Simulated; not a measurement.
**LuAs (WC type): from the first guess to the electronic structure**

Task: find the zero-pressure cell of LuAs (WC type) and describe its electrons. The cell was built by placing the elements on the sites of a structure type; the runs don't test whether it is the stable form.

Program: an electronic-structure code. Level of theory: DFT r²SCAN, scalar-relativistic, plane waves, PAW (the target; the first runs use scalar-relativistic PBE). These are calculated values, not measurements.

3 further runs of the same task are left out: 3 that didn't finish. Runs told in other sessions of the task aren't counted.

## (1) The starting structure

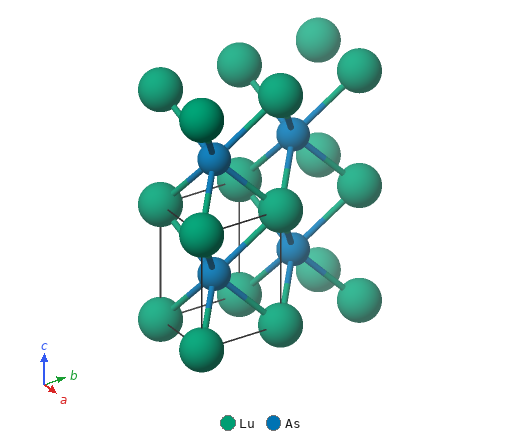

The starting structure, seen slightly off an axis (lutetium teal, arsenic blue). 1×2×2 cells are drawn. Atoms on the faces are drawn again on the opposite ones.

As a file:

```cif
data_structure
_symmetry_space_group_name_H-M 'P 1'
_symmetry_Int_Tables_number 1
_cell_length_a 3.8244
_cell_length_b 3.8244
_cell_length_c 3.7324
_cell_angle_alpha 90.000
_cell_angle_beta 90.000
_cell_angle_gamma 120.000
_cell_volume 47.28
loop_
_atom_site_label
_atom_site_type_symbol
_atom_site_fract_x
_atom_site_fract_y
_atom_site_fract_z
_atom_site_occupancy
Lu1 Lu 0.00000 0.00000 0.00000 1
As1 As 0.66667 0.33333 0.50000 1
```

## (2) Relaxing cell and atoms (PBE, 6×6×6 mesh)

Input file input.yaml:

```yaml
crystal:
  lattice:
    - [3.8243512521, 0.0, 0.0]
    - [-1.9121756261, 3.3119853373, 0.0]
    - [0.0, 0.0, 3.7323773479]
  atoms:
    - { symbol: Lu, position: [0.0, 0.0, 0.0] }
    - { symbol: As, position: [0.6666666667, 0.3333333333, 0.5] }
basis:
  ecutwfc: 420
  ecutrho_ratio: 4
kpoints:
  mp_grid: { grid: [6, 6, 6] }
hamiltonian:
  xc: pbe
scf:
  occupations: { method: gaussian, width: 0.05 }
output:
  forces: true
  stress: true
  eigenvalues: true
relax:
  f_tol: 0.03
  max_steps: 60
  cell: { stress_tol: 0.3 }
```

Started as:

```bash
$ dft run input.yaml --threads 2 --pin off --max-ram 2662MiB --backend cpu --events-out ev --progress --plain --runs-dir out
```

The program printed, shortened:

```text
Warning: RAYON_NUM_THREADS=2 ignored (pool sized by the plan → 2); use --threads N
[...]
Pseudopotentials: kind: paw
Pseudopotential: Lu, paw, valence charge 25, recommended cutoff 420 eV (normal), Lu.paw
Pseudopotential: As, paw, valence charge 15, recommended cutoff 420 eV (normal), As.paw
Functional definition: PBE
[...]
Crystal: 2 atoms, lattice volume = 47.275 Å³
Basis set: ecut = 420 eV, 901 PW (Γ), exchange–correlation on 54×54×50 points (8 copies of the dense FFT grid, shifted against one another)
Bands: 24, of which v1, the nominal top of the filled ones, is band 20 counted from 1 (19 counted from 0)
Symmetry: 12 space group operations
Space group: P-6m2 (ITA 187), of the structure as read, at distance tolerance 3.6e-5 Å
[...]
        0.000000       0.000000      -0.044685
  P = ⅓ Tr σ = -0.0397 GPa (-0.397 kbar)
--- Band table (eV; the first three rows and the last of 28) ---
[... band rows left out ...]
[...]
--- Relaxed structure (4 steps of the walk, 4 accepted, 1 SCFs on fresh bases) ---
  F+E_penalty+E_count = -19590.79208377 eV   max|allowed force component| = 1.619e-17 eV/Å   (the final SCF, on the basis selected at the relaxed cell)
  cell:  # Å, volume = 48.1415 Å³
    - [3.94462938011996, 2.9775292885924895e-11, -6.074543518409701e-30]
    - [-1.9723146900857662, 3.4161492516834606, -6.971486840390108e-19]
    - [1.7891961927113906e-33, -7.856381268139258e-19, 3.572533459117731]
  atoms:
    - { symbol: Lu, position: [-3.700743415524894e-17, 3.87668774340762e-34, -1.7737713973524253e-34] }
    - { symbol: As, position: [0.6666666666666665, 0.33333333333333326, 0.49999999999999994] }
```

Run time: 11 s. Hardware: 2 threads of Arm Neoverse V2, shared host; peak memory 0.36 GiB.

Relaxation path:

```
step  energy from step 1 (meV/atom)  largest force component (eV/Å)  pressure (GPa)  volume (Å³/atom)
   1                            0.0                           0.000            0.65            23.638
   2                          -36.0                           0.000            0.17            24.043
   3                          -36.5                           0.000           -0.33            24.148
   4                          -36.7                           0.000           -0.05            24.071
   5                          -36.9                           0.000           -0.04            24.071
```

Step 1 is the start. Step 5 repeats the geometry before it on a plane-wave basis chosen anew for the final cell, which shifts the energy by -0.2 meV/atom.

Read off: volume 24.071 Å³/atom, pressure -0.04 GPa, a metal on this mesh.

## (3) First run at r²SCAN

Input file input.yaml:

```yaml
crystal:
  lattice:
    - [3.9446293801, 0.0, 0.0]
    - [-1.9723146901, 3.4161492517, 0.0]
    - [0.0, 0.0, 3.5725334591]
  atoms:
    - { symbol: Lu, position: [0.0, 0.0, 0.0] }
    - { symbol: As, position: [0.6666666667, 0.3333333333, 0.5] }
basis:
  ecutwfc: 500
  ecutrho_ratio: 4
kpoints:
  mp_grid: { grid: [10, 10, 10] }
hamiltonian:
  xc: r2scan
scf:
  occupations: { method: gaussian, width: 0.05 }
output:
  forces: true
  stress: true
  eigenvalues: true
relax:
  f_tol: 0.02
  max_steps: 40
  cell: { stress_tol: 0.2, fix: [volume] }
```

Started as:

```bash
$ dft run input.yaml --threads 2 --pin off --max-ram 2662MiB --backend cpu --events-out ev --progress --plain --runs-dir out
```

The program printed:

```text
Warning: RAYON_NUM_THREADS=2 ignored (pool sized by the plan → 2); use --threads N
Engine: dft, aarch64-unknown-linux-gnu
[... 1 set-up line as earlier in the session ...]
Pseudopotential: Lu, paw, valence charge 25, recommended cutoff 500 eV (meta_gga), Lu.paw
Pseudopotential: As, paw, valence charge 15, recommended cutoff 500 eV (meta_gga), As.paw
Functional definition: r2SCAN
  parameter k0 = 0.174
  parameter k1 = 0.065
  parameter a1 = 4.9479
  exchange = r2scan_x(k0 = k0, k1 = k1, a1 = a1)
  correlation = r2scan_c
Crystal: 2 atoms, lattice volume = 48.141 Å³
Basis set: ecut = 500 eV, 1195 PW (Γ), exchange–correlation on 120×120×108 points (64 copies of the dense FFT grid, shifted against one another)
Bands: 24, of which v1, the nominal top of the filled ones, is band 20 counted from 1 (19 counted from 0)
[... 2 set-up lines as earlier in the session ...]
k-points: 84 of 1000 (time reversal used)
Non-local potential: Lu, projectors of the file, l = 0: 3, l = 1: 2, l = 2: 2, l = 3: 3
Non-local potential: As, projectors of the file, l = 0: 2, l = 1: 2, l = 2: 3, l = 3: 1
PAW form: soft (Blöchl's): semilocal exchange-correlation on the pseudo side does not see the compensation charge
PAW frozen core: Lu, regenerated for the run's functional (the file was generated under x = pbe(κ = 0.804, μ = 0.2195149727645171), c = pbe(β = 0.06672455060314922))
PAW frozen core: As, regenerated for the run's functional (the file was generated under x = pbe(κ = 0.804, μ = 0.2195149727645171), c = pbe(β = 0.06672455060314922))
PAW one-centre angular grid: Lu, 974 points (default); XC on 160 Gauss nodes
PAW one-centre angular grid: As, 590 points (default); XC on 160 Gauss nodes
Initial density: superposition of atomic densities (neutral atoms: chi_scale 0, normalization atom), corrected by the library's trained network
Initial wavefunctions: pseudopotential atomic-orbital guess
Functional: x = r2scan, c = r2scan; τ floored in thin density (d = 2e-4 eV/Å³)
SCF iter   1: F=—  HF=-19610.993941 eV  |F-HF|=—  |Δ(HF+E_count)|=         —  Δρ=1.04e-2  dr2=6.37e-2  dr2_τ=1.61e-2  ethr=1.77e-3  ⟨swp⟩=5.0  Hψ=9809  notcnv=0
preconditioner: auto → Resta (q_TF=auto, 2.645 Å⁻¹)  ε∞=5.3  [insulator: Δε(μ)=0.079 eV  Ē_g=13.617 eV  σ=0.050 eV  W_gap=0.58  n_scr=20 (ndim 8)  ℏωp=28.3 eV  f_vac=0.025  D(μ)=0.21/eV (n_scr^D=0)  ε∞_Penn≈5.3]
SCF iter   2: F=—  HF=-19610.996822 eV  |F-HF|=—  |Δ(HF+E_count)|=   2.88e-3  Δρ=6.86e-3  dr2=2.78e-2  dr2_τ=3.11e-3  ethr=1.59e-4  ⟨swp⟩=3.1  Hψ=6713  notcnv=0
SCF iter   3: F=—  HF=-19610.986363 eV  |F-HF|=—  |Δ(HF+E_count)|=   1.05e-2  Δρ=4.12e-3  dr2=1.12e-2  dr2_τ=3.14e-4  ethr=6.95e-5  ⟨swp⟩=3.1  Hψ=4382  notcnv=0
SCF iter   4: F=—  HF=-19610.985577 eV  |F-HF|=—  |Δ(HF+E_count)|=   7.85e-4  Δρ=1.18e-3  dr2=9.10e-4  dr2_τ=2.18e-5  ethr=2.79e-5  ⟨swp⟩=2.6  Hψ=4018  notcnv=0
SCF iter   5: F=—  HF=-19610.985546 eV  |F-HF|=—  |Δ(HF+E_count)|=   3.19e-5  Δρ=6.25e-4  dr2=1.25e-4  dr2_τ=3.27e-6  ethr=2.27e-6  ⟨swp⟩=2.0  Hψ=3572  notcnv=0
SCF iter   6: F=—  HF=-19610.985612 eV  |F-HF|=—  |Δ(HF+E_count)|=   6.62e-5  Δρ=2.92e-4  dr2=5.24e-5  dr2_τ=1.22e-6  ethr=3.12e-7  ⟨swp⟩=2.0  Hψ=3698  notcnv=0
SCF iter   7: F=—  HF=-19610.985613 eV  |F-HF|=—  |Δ(HF+E_count)|=   1.06e-6  Δρ=1.03e-4  dr2=3.47e-6  dr2_τ=9.22e-8  ethr=1.31e-7  ⟨swp⟩=2.0  Hψ=2902  notcnv=0
SCF iter   8: F=-19610.985614 eV  HF=-19610.985614 eV  |F-HF|=5.09e-8  |Δ(HF+E_count)|=   1.14e-6  Δρ=1.21e-5  dr2=7.17e-8  dr2_τ=2.86e-9  ethr=2.50e-10  ⟨swp⟩=7.2  Hψ=14288  notcnv=0
SCF 1 converged in 8 iterations: F = -19610.985614 eV  dr2 = 7.17e-8
relax step   1: F+E_penalty+E_count = -19610.98561405 eV  Δ(F+E_penalty+E_count) = +0.000e0 eV  max|allowed force component| = 8.095e-18 eV/Å  Δτ_max = 0.0000 Å  P = -1.025 GPa  Ω = 48.141 Å³  fix = [volume]  reactions: volume -1.025 GPa  (8 SCF iters, dr2 threshold 1.00e-7 eV, accepted)
Basis set: ecut = 500 eV, 1207 PW (Γ), exchange–correlation on 120×120×108 points (64 copies of the dense FFT grid, shifted against one another)
Initial density: handed on by an earlier stage of this run
Initial wavefunctions: those handed on with the density
iter 1 solved again at ethr=1.70e-6 eV; its pass at ethr=3.10e-3 eV (dr2=6.81e-4 eV) is discarded
SCF iter   1: F=—  HF=-19610.974885 eV  |F-HF|=—  |Δ(HF+E_count)|=         —  Δρ=1.45e-3  dr2=7.41e-4  dr2_τ=6.62e-3  ethr=1.70e-6  ⟨swp⟩=3.0  Hψ=15342  notcnv=0
preconditioner: auto → Resta (q_TF=auto, 2.645 Å⁻¹)  ε∞=5.5  [insulator: Δε(μ)=0.101 eV  Ē_g=13.375 eV  σ=0.050 eV  W_gap=0.51  n_scr=20 (ndim 8)  ℏωp=28.3 eV  f_vac=0.038  D(μ)=0.32/eV (n_scr^D=0)  ε∞_Penn≈5.5]
SCF iter   2: F=—  HF=-19610.981386 eV  |F-HF|=—  |Δ(HF+E_count)|=   6.50e-3  Δρ=7.57e-4  dr2=1.50e-4  dr2_τ=8.18e-6  ethr=1.70e-6  ⟨swp⟩=3.0  Hψ=4134  notcnv=0
SCF iter   3: F=—  HF=-19610.981394 eV  |F-HF|=—  |Δ(HF+E_count)|=   7.96e-6  Δρ=2.63e-4  dr2=1.78e-5  dr2_τ=1.35e-6  ethr=3.76e-7  ⟨swp⟩=2.0  Hψ=3519  notcnv=0
SCF iter   4: F=—  HF=-19610.981411 eV  |F-HF|=—  |Δ(HF+E_count)|=   1.63e-5  Δρ=1.49e-4  dr2=5.08e-6  dr2_τ=3.39e-7  ethr=4.44e-8  ⟨swp⟩=2.2  Hψ=3804  notcnv=0
SCF iter   5: F=—  HF=-19610.981416 eV  |F-HF|=—  |Δ(HF+E_count)|=   4.94e-6  Δρ=7.62e-5  dr2=1.61e-6  dr2_τ=1.65e-7  ethr=1.27e-8  ⟨swp⟩=3.1  Hψ=4594  notcnv=0
SCF iter   6: F=—  HF=-19610.981415 eV  |F-HF|=—  |Δ(HF+E_count)|=   2.31e-7  Δρ=1.78e-5  dr2=2.27e-7  dr2_τ=1.10e-8  ethr=4.01e-9  ⟨swp⟩=3.0  Hψ=4359  notcnv=0
SCF iter   7: F=-19610.981415 eV  HF=-19610.981415 eV  |F-HF|=3.10e-8  |Δ(HF+E_count)|=   1.75e-9  Δρ=1.14e-5  dr2=5.39e-8  dr2_τ=1.56e-9  ethr=5.00e-10  ⟨swp⟩=7.9  Hψ=11531  notcnv=0
SCF 2 converged in 7 iterations: F = -19610.981415 eV  dr2 = 5.39e-8
relax step   2: F+E_penalty+E_count = -19610.98141544 eV  Δ(F+E_penalty+E_count) = +4.199e-3 eV  max|allowed force component| = 1.850e-17 eV/Å  Δτ_max = 0.0000 Å  P = -1.336 GPa  Ω = 48.141 Å³  energy of the carried Pulay correction = -1.333e-5 eV  fix = [volume]  (7 SCF iters, dr2 threshold 2.00e-7 eV, rejected (line search))
iter 1 solved again at ethr=7.01e-7 eV; its pass at ethr=3.10e-3 eV (dr2=2.80e-4 eV) is discarded
SCF iter   1: F=—  HF=-19610.983729 eV  |F-HF|=—  |Δ(HF+E_count)|=         —  Δρ=9.59e-4  dr2=3.21e-4  dr2_τ=2.99e-3  ethr=7.01e-7  ⟨swp⟩=3.0  Hψ=15256  notcnv=0
preconditioner: auto → Resta (q_TF=auto, 2.645 Å⁻¹)  ε∞=5.5  [insulator: Δε(μ)=0.064 eV  Ē_g=13.370 eV  σ=0.050 eV  W_gap=0.50  n_scr=20 (ndim 8)  ℏωp=28.3 eV  f_vac=0.043  D(μ)=0.20/eV (n_scr^D=0)  ε∞_Penn≈5.5]
SCF iter   2: F=—  HF=-19610.986824 eV  |F-HF|=—  |Δ(HF+E_count)|=   3.09e-3  Δρ=5.11e-4  dr2=6.86e-5  dr2_τ=3.58e-6  ethr=7.01e-7  ⟨swp⟩=3.0  Hψ=3987  notcnv=0
SCF iter   3: F=—  HF=-19610.986827 eV  |F-HF|=—  |Δ(HF+E_count)|=   3.65e-6  Δρ=1.54e-4  dr2=6.38e-6  dr2_τ=4.88e-7  ethr=1.71e-7  ⟨swp⟩=2.0  Hψ=3523  notcnv=0
SCF iter   4: F=—  HF=-19610.986838 eV  |F-HF|=—  |Δ(HF+E_count)|=   1.12e-5  Δρ=7.84e-5  dr2=1.28e-6  dr2_τ=1.05e-7  ethr=1.60e-8  ⟨swp⟩=2.1  Hψ=3738  notcnv=0
SCF iter   5: F=—  HF=-19610.986839 eV  |F-HF|=—  |Δ(HF+E_count)|=   7.02e-7  Δρ=4.23e-5  dr2=6.88e-7  dr2_τ=6.94e-8  ethr=3.19e-9  ⟨swp⟩=3.0  Hψ=4316  notcnv=0
SCF iter   6: F=—  HF=-19610.986839 eV  |F-HF|=—  |Δ(HF+E_count)|=   4.11e-7  Δρ=1.16e-5  dr2=5.07e-8  dr2_τ=4.43e-9  ethr=1.72e-9  ⟨swp⟩=3.0  Hψ=5011  notcnv=0
SCF iter   7: F=—  HF=-19610.986839 eV  |F-HF|=—  |Δ(HF+E_count)|=   1.71e-9  Δρ=7.30e-6  dr2=1.92e-8  dr2_τ=5.59e-10  ethr=1.27e-10  ⟨swp⟩=2.1  Hψ=3678  notcnv=0
SCF iter   8: F=—  HF=-19610.986839 eV  |F-HF|=—  |Δ(HF+E_count)|=   1.42e-8  Δρ=1.76e-6  dr2=1.88e-9  dr2_τ=1.40e-10  ethr=4.81e-11  ⟨swp⟩=2.0  Hψ=3200  notcnv=0
SCF iter   9: F=-19610.986839 eV  HF=-19610.986839 eV  |F-HF|=3.64e-11  |Δ(HF+E_count)|=   1.00e-9  Δρ=7.74e-7  dr2=1.38e-10  dr2_τ=8.66e-12  ethr=1.00e-12  ⟨swp⟩=4.9  Hψ=11349  notcnv=0
SCF 3 converged in 9 iterations: F = -19610.986839 eV  dr2 = 1.38e-10
relax step   3: F+E_penalty+E_count = -19610.98683874 eV  Δ(F+E_penalty+E_count) = -1.225e-3 eV  max|allowed force component| = 6.939e-18 eV/Å  Δτ_max = 0.0000 Å  P = -1.133 GPa  Ω = 48.141 Å³  energy of the carried Pulay correction = -4.333e-6 eV  fix = [volume]  reactions: volume -1.133 GPa  (9 SCF iters, accepted)
Initial wavefunctions: pseudopotential atomic-orbital guess (no wavefunctions were taken with the density)
iter 1 solved again at ethr=5.11e-7 eV; its pass at ethr=3.10e-3 eV (dr2=2.05e-4 eV) is discarded
SCF iter   1: F=—  HF=-19610.986844 eV  |F-HF|=—  |Δ(HF+E_count)|=         —  Δρ=1.30e-5  dr2=7.13e-9  dr2_τ=3.38e-8  ethr=5.11e-7  ⟨swp⟩=3.3  Hψ=16019  notcnv=0
eigensolver tolerance schedule: the retry pair's looser diagonalisation over-reported the residual by 28675.43 of it (diagonalisation noise at an unbounded share of the residual, at the tolerance the schedule requests for it); recorded, not acted on — ethr = c·dr2/N_el stays at c = 1.0e-1
preconditioner: auto → Resta (q_TF=auto, 2.645 Å⁻¹)  ε∞=5.5  [insulator: Δε(μ)=0.065 eV  Ē_g=13.371 eV  σ=0.050 eV  W_gap=0.51  n_scr=20 (ndim 8)  ℏωp=28.3 eV  f_vac=0.043  D(μ)=0.20/eV (n_scr^D=0)  ε∞_Penn≈5.5]
SCF iter   2: F=—  HF=-19610.986842 eV  |F-HF|=—  |Δ(HF+E_count)|=   2.37e-6  Δρ=5.71e-6  dr2=1.16e-9  dr2_τ=5.05e-9  ethr=1.78e-11  ⟨swp⟩=4.9  Hψ=7546  notcnv=0
SCF iter   3: F=—  HF=-19610.986842 eV  |F-HF|=—  |Δ(HF+E_count)|=   5.00e-8  Δρ=2.91e-6  dr2=4.38e-10  dr2_τ=8.44e-10  ethr=1.00e-12  ⟨swp⟩=7.9  Hψ=11916  notcnv=0
SCF iter   4: F=—  HF=-19610.986842 eV  |F-HF|=—  |Δ(HF+E_count)|=   1.63e-8  Δρ=7.22e-7  dr2=1.30e-10  dr2_τ=2.43e-11  ethr=1.00e-12  ⟨swp⟩=6.1  Hψ=9963  notcnv=0
SCF iter   5: F=-19610.986842 eV  HF=-19610.986842 eV  |F-HF|=7.28e-12  |Δ(HF+E_count)|=  9.09e-11  Δρ=3.46e-7  dr2=2.10e-11  dr2_τ=1.49e-11  ethr=1.00e-12  ⟨swp⟩=6.0  Hψ=9491  notcnv=0
SCF 4 converged in 5 iterations: F = -19610.986842 eV  dr2 = 2.10e-11
relax step   4: F+E_penalty+E_count = -19610.98684179 eV  Δ(F+E_penalty+E_count) = -3.046e-6 eV  max|allowed force component| = 1.272e-17 eV/Å  Δτ_max = 0.0000 Å  P = -1.133 GPa  Ω = 48.141 Å³  fix = [volume]  reactions: volume -1.133 GPa  stress off target by 1.40e-2 GPa on what of the cell is left free  SCF on the basis re-selected at this cell (its energy is not comparable with the rows above)  (5 SCF iters)
basis re-selected at this cell: Δ(F+E_penalty+E_count) = -3.046e-6 eV, ΔP = +0.000 GPa vs the last step (what re-selecting the basis moved, of the pressure what is left beyond the Pulay correction that the steps carried, after the strain that the cell walked since its last selection, with what the two solves' SCF thresholds leave and, on support functions, any second-order correction that the steps lacked; it is no measure of the basis error at this ecutwfc). This SCF's stress stands 1.40e-2 GPa from its target on what of the cell is left free (relax.cell.stress_tol is 2.00e-1 GPa) and its largest allowed force component is 1.27e-17 eV/Å (relax.f_tol is 2.00e-2 eV/Å): within both
SCF converged after 5 iterations
Free energy (F): -19610.986842 eV
Harris-Foulkes:  -19610.986842 eV  (|F-HF|=7.28e-12)
Internal energy: -19610.986591 eV  (E = F + TS)
E sigma→0 (E₀):  -19610.986716 eV
Entropy (-TS):   -0.000251 eV (-0.125 meV/atom)
Fermi energy:    12.957882 eV
--- Per-component energies (eV) ---
  E_band       = -233.317284
  E_kinetic    = 523.352622
  E_local      = -8450.535701  (includes V_loc(G=0)·N_el)
  E_nonlocal   = -100.402844
  E_hartree    = 3784.271320
  E_xc         = -290.051490
  E_vxc        = -377.966049  (∫ρ·V_xc dr)
  E_paw        = -9230.979426  (= ΣΔE_a)
  E_vpaw       = 583.522281  (= ΣTr[D̂ρ^β])
  E_aug_tail   = 0.000008  (compensation charges beyond the density's cutoff)
  E_vtau       = 20.169996  (kinetic-family band-sum trace: ∫τ·v_τ [+ j·A + Jᵃ·Aᵃ] dr)
  E_ewald      = -5845.861193
  E_core_change = -0.779885  (= ΣΔE_core)
  E_smearing   = -0.000251  (= −TS)
  E_closure    = 0.000000  (closes the sum)
  Σ components = -19610.986842   (vs F -19610.986842, Δ=0.00e0)
--- Forces (eV/Å), atoms counted from 1 ---
  atom   1  Lu     0.00000000     0.00000000     0.00000000
  atom   2  As     0.00000000     0.00000000     0.00000000
  max |Σ_I F_I| component: 3.01e-17 eV/Å
--- Stress (GPa, compression-positive) ---
       -1.126261       0.000000       0.000000
        0.000000      -1.126261       0.000000
        0.000000       0.000000      -1.147195
  P = ⅓ Tr σ = -1.1332 GPa (-11.332 kbar)
--- Band table (eV; the first three rows and the last of 84) ---
  k-point 0: bands = ["-45.2902", "-22.3315", "-22.3315", "-22.3285", "-22.3163", "-22.3163", "-15.3292", "-15.3292", "-15.1581", "0.7929", "7.5338", "7.5736", "7.5877", "7.5877", "7.5924", "7.5924", "7.5982", "11.5265", "11.5265", "12.8506", "13.2234", "15.6429", "17.2334", "17.2334"]
  k-point 1: bands = ["-45.2897", "-22.3318", "-22.3318", "-22.3280", "-22.3162", "-22.3162", "-15.3273", "-15.3273", "-15.1777", "0.9076", "7.5327", "7.5737", "7.5837", "7.5837", "7.5939", "7.5960", "7.5960", "11.6028", "11.6028", "11.6415", "14.0468", "16.0798", "16.4357", "16.4357"]
  k-point 2: bands = ["-45.2882", "-22.3325", "-22.3325", "-22.3264", "-22.3160", "-22.3160", "-15.3222", "-15.3222", "-15.2287", "1.2327", "7.5257", "7.5738", "7.5739", "7.5739", "7.5844", "7.6051", "7.6051", "10.1244", "11.8099", "11.8099", "14.9586", "15.5674", "15.5674", "16.8959"]
  k-point 83: bands = ["-45.2808", "-22.3358", "-22.3332", "-22.3210", "-22.3154", "-22.3140", "-15.3949", "-15.3675", "-15.3215", "2.7317", "7.5396", "7.5602", "7.5868", "7.5987", "7.6184", "7.6225", "7.6257", "9.1122", "9.2113", "10.9605", "14.0719", "16.1598", "17.7878", "18.5473"]
--- Relaxed structure (3 steps of the walk, 2 accepted, 1 SCFs on fresh bases) ---
  F+E_penalty+E_count = -19610.98684179 eV   max|allowed force component| = 1.272e-17 eV/Å   (the final SCF, on the basis selected at the relaxed cell)
  cell:  # Å, volume = 48.1415 Å³
    - [3.933738843688918, 2.8787826426173068e-11, 0.0]
    - [-1.9668694218693898, 3.406717770473832, 0.0]
    - [0.0, 0.0, 3.592341923236764]
  atoms:
    - { symbol: Lu, position: [-3.7007434155248937e-17, -1.8792406364412124e-35, 0.0] }
    - { symbol: As, position: [0.6666666666666667, 0.3333333333333333, 0.49999999999999994] }
```

Wall time 54 s (2 threads of Arm Neoverse V2, shared host); peak memory 0.55 GiB.

Step by step:

```
step  energy from step 1 (meV/atom)  largest force component (eV/Å)  pressure (GPa)  volume (Å³/atom)
   1                            0.0                           0.000           -1.03            24.071
   2                            2.1                           0.000           -1.34            24.071
   3                           -0.6                           0.000           -1.13            24.071
   4                           -0.6                           0.000           -1.13            24.071
```

Step 1 is the start. Step 2 was tried and not accepted. Step 4 repeats the geometry before it on a plane-wave basis chosen anew for the final cell, which leaves the energy as it was. The run keeps the 12 symmetry operations that it found, so it can't reach a distortion that breaks them.

This gives: volume 24.071 Å³/atom, pressure -1.13 GPa, a metal on this mesh.

## (4) Next volume: 23.889 Å³/atom, shape and atoms relaxed

input.yaml: that of step 3 with these lines changed.

```diff
@@ -2,5 +2,5 @@
   lattice:
-    - [3.9446293801, 0.0, 0.0]
-    - [-1.9723146901, 3.4161492517, 0.0]
-    - [0.0, 0.0, 3.5725334591]
+    - [3.9238074238, 0.0, 0.0]
+    - [-1.9619037119, 3.3981169085, 0.0]
+    - [0.0, 0.0, 3.5832724203]
   atoms:
@@ -22,4 +22,4 @@
 relax:
-  f_tol: 0.02
+  f_tol: 0.01
   max_steps: 40
-  cell: { stress_tol: 0.2, fix: [volume] }
+  cell: { stress_tol: 0.1, fix: [volume] }
```

Started as:

```bash
$ dft run input.yaml --threads 2 --pin off --max-ram 2662MiB --backend cpu --events-out ev --progress --plain --runs-dir out
```

The program printed, shortened:

```text
Warning: RAYON_NUM_THREADS=2 ignored (pool sized by the plan → 2); use --threads N
[...]
[... 4 set-up lines as earlier in the session ...]
[...]
Crystal: 2 atoms, lattice volume = 47.778 Å³
[...]
[... band rows left out ...]
[...]
--- Relaxed structure (1 steps of the walk, 1 accepted, 1 SCFs on fresh bases) ---
  F+E_penalty+E_count = -19610.98873795 eV   max|allowed force component| = 6.939e-18 eV/Å   (the final SCF, on the basis selected at the relaxed cell)
  cell:  # Å, volume = 47.7778 Å³
    - [3.923807423760294, 0.0, 0.0]
    - [-1.961903711880147, 3.3981169085343867, 0.0]
    - [0.0, 0.0, 3.5832724203]
  atoms:
    - { symbol: Lu, position: [-3.700743415524895e-17, 0.0, 0.0] }
    - { symbol: As, position: [0.6666666666666667, 0.33333333333333337, 0.5000000000000001] }
```

Wall time 27 s (2 threads of Arm Neoverse V2, shared host); peak memory 0.54 GiB.

How the relaxation went:

| step | energy from step 1 (meV/atom) | largest force component (eV/Å) | pressure (GPa) | volume (Å³/atom) |
| --- | --- | --- | --- | --- |
| 1 | 0.0 | 0.000 | -0.54 | 23.889 |
| 2 | 0.0 | 0.000 | -0.53 | 23.889 |

Step 1 is the start. Step 2 repeats the geometry before it on a plane-wave basis chosen anew for the final cell, which leaves the energy as it was. The run keeps the 12 symmetry operations that it found, so it can't reach a distortion that breaks them.

In short: volume 23.889 Å³/atom, pressure -0.53 GPa, metallic.

(Part 1 of 2 ends here.)
